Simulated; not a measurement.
C$_{2}$H$_{5}$NSi (SMILES C=NC=[SiH2])

```xyz
9

C    -0.6859    1.8087    0.2644
N    -0.5241    0.5701    0.5214
C     0.2683   -0.2017   -0.3005
Si    0.4978   -1.8861    0.0322
H    -1.3174    2.4188    0.9226
H    -0.2144    2.3109   -0.6034
H     0.7561    0.2674   -1.1763
H     1.3488   -2.7223   -0.8506
H    -0.1293   -2.5658    1.1902
```

These are results of RKS PBE0-D4/def2-SVP, not measurements.

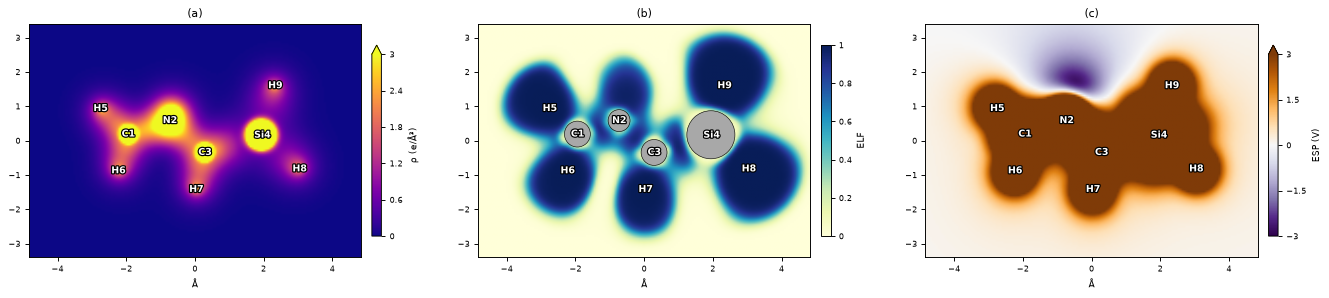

Figure 1. (a) total electron density; (b) electron localisation function; (c) electrostatic potential on the molecular plane. Grey discs cover the atomic cores in the ELF map.

Describe what can be read from this map.

- The section cuts through C, N, Si and H sites.
- C–N (1.28 Å): ρ is about 2.8 e/Å³ halfway; the ELF peaks at about 0.90 between the atoms; a covalent bond.
- C–Si (1.73 Å): the density is about 1.1 e/Å³ at the midpoint; the ELF peaks at about 0.95 between the atoms, as expected for localised, covalent bonding.
- C–H (1.10 Å): ρ at the midpoint is about 2 e/Å³; the ELF climbs to about 1 towards the hydrogen, as it does in any bond to H (a covalent bond by its length).
- C–N (1.38 Å): ρ at the midpoint is about 2.2 e/Å³; the ELF peaks at about 0.90 between the atoms: localised, covalent bonding.
- Si–H (1.48 Å): the density is about 0.77 e/Å³ at the midpoint; the ELF climbs to about 1 towards the hydrogen.
- The ELF also peaks beside N2, away from the bonds: lone-pair regions.
- In this plane, outside the dense part of the molecule, the potential is most negative (−2.7 V) near N2.

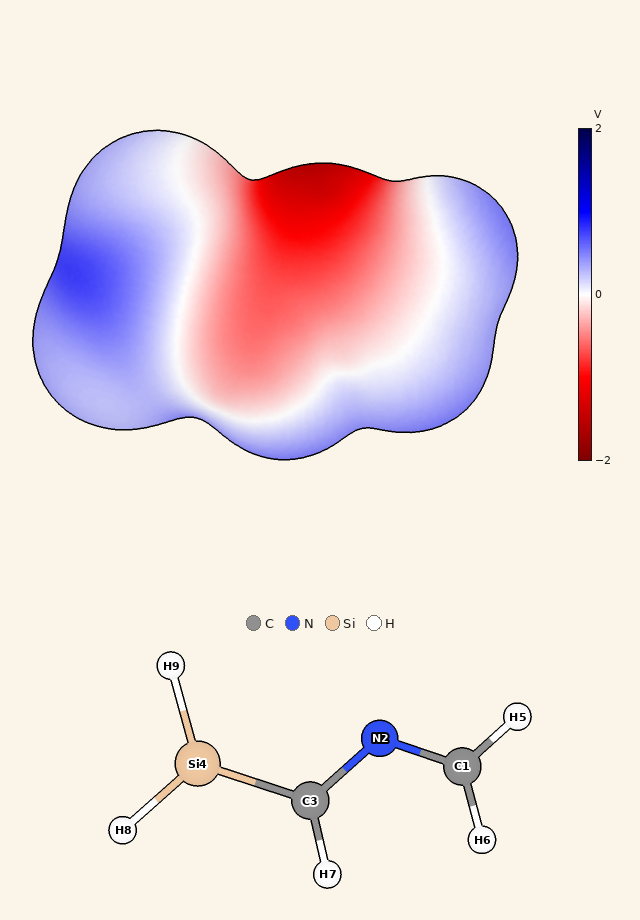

Figure 2. The electrostatic potential painted on the density surface at 0.001 e/bohr³, seen across its widest extent; red is negative and blue positive. The bare structure is drawn below in the same view.

Describe the electrostatic potential map.

The most negative region (about −1.5 V, or −35 kcal/mol for a unit charge) lies over N2, the most positive (about +0.7 V, or +16 kcal/mol for a unit charge) over Si4. N2 is a likely acceptor of a hydrogen bond.

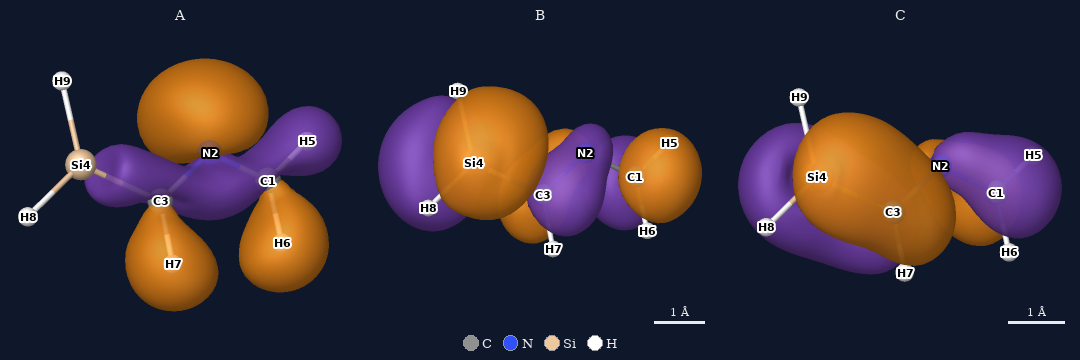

Figure 3. Three frontier orbitals at ±0.1 Å⁻³ᐟ² (orange and purple are the two phases), in no order.

Which picture is the HOMO−1, the HOMO and the LUMO?

A is the HOMO−1 (−7.14 eV). Its weight (Hirshfeld) is mainly on N2 (about 60 %), C1 (about 10 %), C3 (about 10 %) and H6 (about 5 %); it is symmetric in the molecular plane (an in-plane orbital: σ, lone-pair or in-plane π type). C is the HOMO (−6.15 eV). By Hirshfeld shares it lies mainly on Si4 (about 35 %), C3 (about 30 %), C1 (about 20 %) and N2 (about 10 %); it changes sign across the molecular plane (π type); π-bonding across C1–N2 and C3–Si4. B is the LUMO (−1.74 eV). By Hirshfeld shares it lies mainly on Si4 (about 45 %), C1 (about 20 %), C3 (about 15 %) and N2 (about 5 %); it changes sign across the molecular plane (π type); π-bonding across N2–C3; π-antibonding (a node) across C1–N2 and C3–Si4.

What is the HOMO–LUMO gap?

4.41 eV between the orbital energies.

Cost: the PBE0-D4/def2-SVP relaxation behind this (9 atoms in its input) took 11 s (wall time) on one thread of AMD EPYC 9R45 (Zen 5), with a peak memory of 0.18 GiB. Command: `dft run input.yaml --threads 1 --pin off --max-ram 2048MiB --backend cpu --events-out ev --progress --plain --runs-dir out`. The host was shared, so the time is rough. The program was a development build.
